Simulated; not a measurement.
**Nudged elastic band, with input and output: MoHCl₃F₄ (part 1 of 2)**

MoHCl₃F₄, computed with RHF/def2-SVP.

It belongs to a series of runs on one base structure; here: band between the two ends. Figures and captions count atoms from 1; the log counts them from 0 in places.

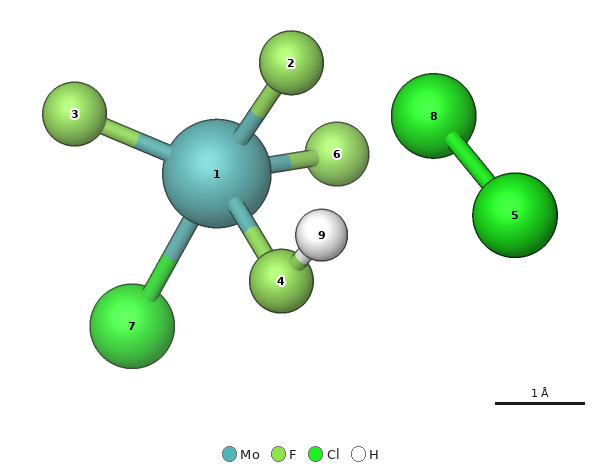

The starting structure (ball-and-stick view, seen at a tilt; atoms are numbered from 1 in the order of the input). Sticks mark near contacts.

Key numbers

- outcome: converged
- highest image above the start: 0.069 eV
- highest image above the end: 0.876 eV
- hardware: 4 threads of Arm Neoverse V1, 24 GiB of memory available, shared host
- wall time: 14 min (CPU time 54 min)
- peak memory: 0.6 GiB

Notes

The run takes a singlet; with an open-shell metal another spin state may lie lower. Whether the highest image is a saddle point, and of what order, was not checked.

Input file
```yaml
crystal:
  periodic: [false, false, false]
  atoms:
    - { symbol: Mo, position_ang: [0.924675, -0.350983, -0.215964] }
    - { symbol: F, position_ang: [0.040355, -0.262537, 1.516821] }
    - { symbol: F, position_ang: [2.312418, 0.573005, 0.443567] }
    - { symbol: F, position_ang: [-0.748583, 0.944132, -0.524643] }
    - { symbol: Cl, position_ang: [-4.232299, 1.931233, 1.846184] }
    - { symbol: F, position_ang: [0.33111, -2.030505, -0.428591] }
    - { symbol: Cl, position_ang: [1.806799, -0.288051, -2.420875] }
    - { symbol: Cl, position_ang: [-2.507451, 0.917315, 2.143196] }
    - { symbol: H, position_ang: [-1.253725, 1.01499, 0.254306] }
basis:
  gaussian: { orbitals: def2-SVP }
hamiltonian:
  xc: hf
neb:
  order_check: false
  images: 5
  f_tol: 0.03
  max_iterations: 60
  final_atoms:
    - { symbol: Mo, position_ang: [0.02211347, 0.27012042, -0.08287679] }
    - { symbol: F, position_ang: [0.96839974, 0.11714633, 2.06942291] }
    - { symbol: F, position_ang: [1.78454384, -0.36900628, -0.27024781] }
    - { symbol: F, position_ang: [0.32738034, 2.03466011, 0.1972343] }
    - { symbol: Cl, position_ang: [-4.05526787, 0.05172516, 0.04837523] }
    - { symbol: F, position_ang: [-0.82494193, -1.23288615, 0.46370864] }
    - { symbol: Cl, position_ang: [-0.63912626, 0.32187028, -2.29818768] }
    - { symbol: Cl, position_ang: [-2.71475575, 1.45189389, 0.61779892] }
    - { symbol: H, position_ang: [1.80495343, -0.19692476, 1.86877328] }
  initial_path:
    images:
      - { positions_ang: [[0.924675, -0.350983, -0.215964], [0.040355, -0.262537, 1.516821], [2.312418, 0.573005, 0.443567], [-0.748583, 0.944132, -0.524643], [-4.232299, 1.931233, 1.846184], [0.33111, -2.030505, -0.428591], [1.806799, -0.288051, -2.420875], [-2.507451, 0.917315, 2.143196], [-1.253725, 1.01499, 0.254306]] }
      - { positions_ang: [[0.6220271, -0.22724639, -0.14279126], [0.00530911, -0.1986552, 1.71788934], [2.13661279, 0.40061633, 0.32010824], [-0.50632687, 1.22549885, -0.32370004], [-3.58520342, 1.27873863, 1.20168022], [0.23916574, -1.93626298, -0.30941982], [1.23971626, -0.15219683, -2.38145046], [-2.30806713, 1.13836896, 1.70243693], [-1.16993458, 0.91973762, 0.82924786]] }
      - { positions_ang: [[0.31937921, -0.10350979, -0.06961853], [-0.02973678, -0.1347734, 1.91895768], [1.96080758, 0.22822767, 0.19664949], [-0.26407074, 1.50686571, -0.12275708], [-2.93810785, 0.62624427, 0.55717643], [0.14722149, -1.84202095, -0.19024865], [0.67263352, -0.01634267, -2.34202593], [-2.10868326, 1.35942292, 1.26167786], [-1.08614416, 0.82448524, 1.40418973]] }
      - { positions_ang: [[0.01673131, 0.02022682, 0.00355421], [-0.06478267, -0.0708916, 2.12002601], [1.78500236, 0.055839, 0.07319073], [-0.02181461, 1.78823256, 0.07818589], [-2.29101227, -0.0262501, -0.08732735], [0.05527723, -1.74777893, -0.07107747], [0.10555078, 0.1195115, -2.30260139], [-1.90929939, 1.58047688, 0.82091879], [-1.00235374, 0.72923287, 1.97913159]] }
      - { positions_ang: [[0.01852536, 0.10352468, -0.02525613], [0.27961147, -0.00821229, 2.10315831], [1.78484952, -0.08577609, -0.04128878], [0.09458371, 1.87037508, 0.11786869], [-2.87909747, -0.00025835, -0.04209316], [-0.23812916, -1.57614801, 0.10718457], [-0.1426749, 0.18696443, -2.30113015], [-2.17778485, 1.53761589, 0.75321216], [-0.06658468, 0.42051366, 1.94234549]] }
      - { positions_ang: [[0.02031941, 0.18682255, -0.05406646], [0.6240056, 0.05446702, 2.08629061], [1.78469668, -0.22739119, -0.1557683], [0.21098202, 1.95251759, 0.1575515], [-3.46718267, 0.02573341, 0.00314104], [-0.53153554, -1.40451708, 0.2854466], [-0.39090058, 0.25441735, -2.29965892], [-2.4462703, 1.49475489, 0.68550554], [0.86918437, 0.11179445, 1.90555939]] }
      - { positions_ang: [[0.02211347, 0.27012042, -0.08287679], [0.96839974, 0.11714633, 2.06942291], [1.78454384, -0.36900628, -0.27024781], [0.32738034, 2.03466011, 0.1972343], [-4.05526787, 0.05172516, 0.04837523], [-0.82494193, -1.23288615, 0.46370864], [-0.63912626, 0.32187028, -2.29818768], [-2.71475575, 1.45189389, 0.61779892], [1.80495343, -0.19692476, 1.86877328]] }
```

Launched with:
```bash
dft run input.yaml --threads 4 --pin off --max-ram 5120MiB --backend cpu --events-out ev --progress --plain --runs-dir out
```

Log
```
Engine: dft, aarch64-unknown-linux-gnu
Functional definition: HF
  exchange = exact_x
  correlation = 0
1490 factors; integrals over basis functions are off by at most 3.4e-4 eV
mean field evaluation 1: about -50159.1209 eV, gradient 6.0e1 eV
mean field evaluation 2: about -50159.4349 eV, gradient 6.1e1 eV
mean field evaluation 4: about -50167.9119 eV, gradient 5.4e0 eV
mean field evaluation 8: about -50168.1283 eV, gradient 8.7e-1 eV
mean field evaluation 16: about -50168.1841 eV, gradient 2.3e-5 eV
mean field evaluation 32: about -50148.3508 eV, gradient 5.6e1 eV
mean field evaluation 64: about -50165.9436 eV, gradient 7.7e-1 eV
mean field evaluation 96: about -50161.2413 eV, gradient 5.9e1 eV
mean field -50168.18410450 eV, -1843.6467606240 hartree, gradient 1.7e-5 eV, S^2 0.000000; 0 other end points of the search recorded, 0 dependent functions left out
the calculation of the forces begins
reference -50168.18410450 eV, -1843.6467606240 hartree; 51, 51 occupied and 95, 95 virtual orbitals, 1490 factors
1486 factors; integrals over basis functions are off by at most 1.1e-3 eV
mean field evaluation 128: about -50157.9993 eV, gradient 4.1e1 eV
mean field evaluation 160: about -50161.4586 eV, gradient 3.2e1 eV
mean field evaluation 192: about -50165.7714 eV, gradient 6.1e-1 eV
mean field -50168.99104363 eV, -1843.6764150899 hartree, gradient 2.3e-5 eV, S^2 0.000000; 1 other end points of the search recorded, 0 dependent functions left out
[... from here on the field's lines of each further geometry are left out, up to the last ...]
NEB iter   1: max|band force component| = 6.766e2 eV/Å  barrier→ = 95.7917 eV  barrier← = 96.5986 eV  Δτ_max = 0.2000 Å  (985 SCF iters)
NEB iter   2: max|band force component| = 9.111e1 eV/Å  barrier→ = 14.9406 eV  barrier← = 15.7476 eV  Δτ_max = 0.1992 Å  (434 SCF iters)
NEB iter   3: max|band force component| = 7.841e1 eV/Å  barrier→ = 9.3041 eV  barrier← = 10.1110 eV  Δτ_max = 0.2000 Å  (460 SCF iters)
NEB iter   4: max|band force component| = 4.109e1 eV/Å  barrier→ = 3.1050 eV  barrier← = 3.9119 eV  Δτ_max = 0.1992 Å  (419 SCF iters)
NEB iter   5: max|band force component| = 2.033e1 eV/Å  barrier→ = 1.1227 eV  barrier← = 1.9297 eV  Δτ_max = 0.1968 Å  (412 SCF iters)
NEB iter   6: max|band force component| = 6.148e0 eV/Å  barrier→ = 1.7894 eV  barrier← = 2.5963 eV  Δτ_max = 0.1002 Å  (416 SCF iters)
NEB iter   7: max|band force component| = 7.493e0 eV/Å  barrier→ = 0.9508 eV  barrier← = 1.7577 eV  Δτ_max = 0.0500 Å  (412 SCF iters)
NEB iter   8: max|band force component| = 2.852e0 eV/Å  barrier→ = 0.7681 eV  barrier← = 1.5751 eV  Δτ_max = 0.0998 Å  (400 SCF iters)
NEB iter   9: max|band force component| = 2.186e0 eV/Å  barrier→ = 0.4683 eV  barrier← = 1.2753 eV  Δτ_max = 0.1006 Å  (396 SCF iters)
NEB iter  10: max|band force component| = 5.038e0 eV/Å  barrier→ = 0.4273 eV  barrier← = 1.2343 eV  Δτ_max = 0.0501 Å  (394 SCF iters)
NEB iter  11: max|band force component| = 1.015e0 eV/Å  barrier→ = 0.1914 eV  barrier← = 0.9984 eV  Δτ_max = 0.1010 Å  (417 SCF iters)
NEB iter  12: max|band force component| = 5.331e-1 eV/Å  barrier→ = 0.1024 eV  barrier← = 0.9093 eV  Δτ_max = 0.1000 Å  (397 SCF iters)
NEB iter  13: max|band force component| = 2.629e-1 eV/Å  barrier→ = 0.0571 eV  barrier← = 0.8640 eV  CI = image 1  Δτ_max = 0.0998 Å  (401 SCF iters)
NEB iter  14: max|band force component| = 1.983e-1 eV/Å  barrier→ = 0.0511 eV  barrier← = 0.8580 eV  CI = image 1  Δτ_max = 0.1004 Å  (392 SCF iters)
NEB iter  15: max|band force component| = 1.883e-1 eV/Å  barrier→ = 0.0448 eV  barrier← = 0.8518 eV  CI = image 1  Δτ_max = 0.1006 Å  (410 SCF iters)
NEB iter  16: max|band force component| = 5.526e-1 eV/Å  barrier→ = 0.0441 eV  barrier← = 0.8510 eV  CI = image 1  Δτ_max = 0.0500 Å  (393 SCF iters)
NEB iter  17: max|band force component| = 2.469e-1 eV/Å  barrier→ = 0.0440 eV  barrier← = 0.8509 eV  CI = image 1  Δτ_max = 0.0499 Å  (394 SCF iters)
NEB iter  18: max|band force component| = 1.488e-1 eV/Å  barrier→ = 0.0450 eV  barrier← = 0.8520 eV  CI = image 1  Δτ_max = 0.0499 Å  (393 SCF iters)
NEB iter  19: max|band force component| = 8.331e-2 eV/Å  barrier→ = 0.0471 eV  barrier← = 0.8540 eV  CI = image 1  Δτ_max = 0.0503 Å  (392 SCF iters)
NEB iter  20: max|band force component| = 4.528e-2 eV/Å  barrier→ = 0.0495 eV  barrier← = 0.8564 eV  CI = image 1  Δτ_max = 0.1004 Å  (395 SCF iters)
NEB iter  21: max|band force component| = 8.308e-2 eV/Å  barrier→ = 0.0540 eV  barrier← = 0.8610 eV  CI = image 1  Δτ_max = 0.0501 Å  (393 SCF iters)
NEB iter  22: max|band force component| = 4.892e-2 eV/Å  barrier→ = 0.0574 eV  barrier← = 0.8643 eV  CI = image 1  Δτ_max = 0.0501 Å  (387 SCF iters)
NEB iter  23: max|band force component| = 6.058e-2 eV/Å  barrier→ = 0.0614 eV  barrier← = 0.8684 eV  CI = image 1  Δτ_max = 0.0250 Å  (391 SCF iters)
NEB iter  24: max|band force component| = 1.568e-1 eV/Å  barrier→ = 0.0620 eV  barrier← = 0.8689 eV  CI = image 1  Δτ_max = 0.0125 Å  (390 SCF iters)
NEB iter  25: max|band force component| = 8.475e-2 eV/Å  barrier→ = 0.0622 eV  barrier← = 0.8691 eV  CI = image 1  Δτ_max = 0.0125 Å  (393 SCF iters)
NEB iter  26: max|band force component| = 6.696e-2 eV/Å  barrier→ = 0.0625 eV  barrier← = 0.8694 eV  CI = image 1  Δτ_max = 0.0250 Å  (401 SCF iters)
NEB iter  27: max|band force component| = 6.402e-2 eV/Å  barrier→ = 0.0633 eV  barrier← = 0.8702 eV  CI = image 1  Δτ_max = 0.0501 Å  (396 SCF iters)
NEB iter  28: max|band force component| = 5.483e-2 eV/Å  barrier→ = 0.0648 eV  barrier← = 0.8718 eV  CI = image 1  Δτ_max = 0.0501 Å  (409 SCF iters)
NEB iter  29: max|band force component| = 6.785e-2 eV/Å  barrier→ = 0.0662 eV  barrier← = 0.8731 eV  CI = image 1  Δτ_max = 0.0250 Å  (394 SCF iters)
NEB iter  30: max|band force component| = 6.256e-2 eV/Å  barrier→ = 0.0668 eV  barrier← = 0.8738 eV  CI = image 1  Δτ_max = 0.0500 Å  (391 SCF iters)
NEB iter  31: max|band force component| = 7.749e-2 eV/Å  barrier→ = 0.0679 eV  barrier← = 0.8748 eV  CI = image 1  Δτ_max = 0.0999 Å  (395 SCF iters)
NEB iter  32: max|band force component| = 7.999e-2 eV/Å  barrier→ = 0.0691 eV  barrier← = 0.8761 eV  CI = image 1  Δτ_max = 0.0500 Å  (397 SCF iters)
NEB iter  33: max|band force component| = 1.363e-1 eV/Å  barrier→ = 0.0697 eV  barrier← = 0.8767 eV  CI = image 1  Δτ_max = 0.0250 Å  (392 SCF iters)
NEB iter  34: max|band force component| = 8.927e-2 eV/Å  barrier→ = 0.0696 eV  barrier← = 0.8765 eV  CI = image 1  Δτ_max = 0.0250 Å  (381 SCF iters)
NEB iter  35: max|band force component| = 9.336e-2 eV/Å  barrier→ = 0.0695 eV  barrier← = 0.8764 eV  CI = image 1  Δτ_max = 0.0503 Å  (389 SCF iters)
NEB iter  36: max|band force component| = 9.862e-2 eV/Å  barrier→ = 0.0693 eV  barrier← = 0.8762 eV  CI = image 1  Δτ_max = 0.1003 Å  (376 SCF iters)
NEB iter  37: max|band force component| = 1.019e-1 eV/Å  barrier→ = 0.0689 eV  barrier← = 0.8759 eV  CI = image 1  Δτ_max = 0.1011 Å  (385 SCF iters)
NEB iter  38: max|band force component| = 1.186e-1 eV/Å  barrier→ = 0.0705 eV  barrier← = 0.8774 eV  CI = image 1  Δτ_max = 0.0500 Å  (389 SCF iters)
NEB iter  39: max|band force component| = 9.233e-2 eV/Å  barrier→ = 0.0683 eV  barrier← = 0.8752 eV  CI = image 1  Δτ_max = 0.0250 Å  (385 SCF iters)
NEB iter  40: max|band force component| = 2.971e-1 eV/Å  barrier→ = 0.0685 eV  barrier← = 0.8755 eV  CI = image 1  Δτ_max = 0.0125 Å  (385 SCF iters)
NEB iter  41: max|band force component| = 9.339e-2 eV/Å  barrier→ = 0.0677 eV  barrier← = 0.8747 eV  CI = image 1  Δτ_max = 0.0250 Å  (386 SCF iters)
NEB iter  42: max|band force component| = 5.839e-2 eV/Å  barrier→ = 0.0678 eV  barrier← = 0.8747 eV  CI = image 1  Δτ_max = 0.0501 Å  (386 SCF iters)
NEB iter  43: max|band force component| = 3.248e-2 eV/Å  barrier→ = 0.0677 eV  barrier← = 0.8747 eV  CI = image 1  Δτ_max = 0.0952 Å  (392 SCF iters)
```
